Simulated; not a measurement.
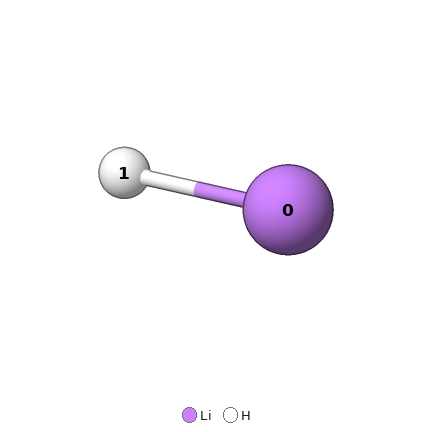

The structure as it stands in the input. Atoms are numbered from 0, in the order of the input.

Input:

```yaml
crystal:
  periodic: [false, false, false]
  atoms:
    - {symbol: Li, position_ang: [0.000000, -0.000000, 0.388738]}
    - {symbol: H, position_ang: [-0.000000, 0.000000, -1.208738]}
basis:
  gaussian: {orbitals: def2-SVP}
hamiltonian: {xc: {name: revPBE}, dispersion: d3bjatm}
md: {timestep: 0.5 fs, n_steps: 50, ensemble: nvt_langevin, temperature: 1000, initial_velocities: maxwell_boltzmann, friction: 0.01, seed: 657}
```

It was started with:

```sh
dft run in.yaml --threads 2 --pin off --events-out ev --progress --plain --max-ram 32768MiB --backend cpu
```

Result (its end):

```
mean field -219.50987275 eV, -8.0668390344 hartree, gradient 3.4e-5 eV, S^2 0.000000; 0 other end points of the search recorded, 0 dependent functions left out
the calculation of the forces begins
reference -219.50993020 eV, -8.0668411459 hartree; 2, 2 occupied and 12, 12 virtual orbitals, 198 factors
md step    48: t =    24.00 fs  T =   383.1 K  F+E_penalty+E_count = -219.52640547 eV  E_kin = 0.099044 eV  (14 SCF iters)
these checks for a lower state are left out or cut short: starts, cluster_reference, orbital_swaps, neighbouring_geometries, increment
198 factors; integrals over basis functions are off by at most 4.3e-4 eV
mean field -219.51023496 eV, -8.0668523454 hartree, gradient 3.5e-5 eV, S^2 0.000000; 0 other end points of the search recorded, 0 dependent functions left out
the calculation of the forces begins
reference -219.51029246 eV, -8.0668544584 hartree; 2, 2 occupied and 12, 12 virtual orbitals, 198 factors
md step    49: t =    24.50 fs  T =   400.6 K  F+E_penalty+E_count = -219.52677294 eV  E_kin = 0.103559 eV  (14 SCF iters)
these checks for a lower state are left out or cut short: starts, cluster_reference, orbital_swaps, neighbouring_geometries, increment
198 factors; integrals over basis functions are off by at most 4.4e-4 eV
mean field -219.51020124 eV, -8.0668511062 hartree, gradient 3.6e-5 eV, S^2 0.000000; 0 other end points of the search recorded, 0 dependent functions left out
the calculation of the forces begins
reference -219.51025878 eV, -8.0668532207 hartree; 2, 2 occupied and 12, 12 virtual orbitals, 198 factors
198 factors; integrals over basis functions are off by at most 4.4e-4 eV
mean field -219.51020124 eV, -8.0668511062 hartree, gradient 3.6e-5 eV, S^2 0.000000; 1 other end points of the search recorded, 0 dependent functions left out
the calculation of the forces begins
reference -219.51025878 eV, -8.0668532207 hartree; 2, 2 occupied and 12, 12 virtual orbitals, 198 factors
md step    50: t =    25.00 fs  T =   399.6 K  F+E_penalty+E_count = -219.52674545 eV  E_kin = 0.103294 eV  (21 SCF iters)
Total energy: -219.52680299 eV, -8.0674612093 hartree
Atom 0 at     0.001118     0.133384     0.445741 Å, force    -0.014412    -0.008421    -0.022908 eV/Å
Atom 1 at    -0.819977    -0.346414    -0.859428 Å, force     0.014412     0.008421     0.022908 eV/Å
Dipole moment:     0.579615     0.338692     0.921325 e Å
```

Self-consistency was reached.

Time and hardware: the run behind this (2 atoms in its input) took 4.4 s of wall time on 2 threads of AMD EPYC 7R13. The host was shared, and the program was a development build.
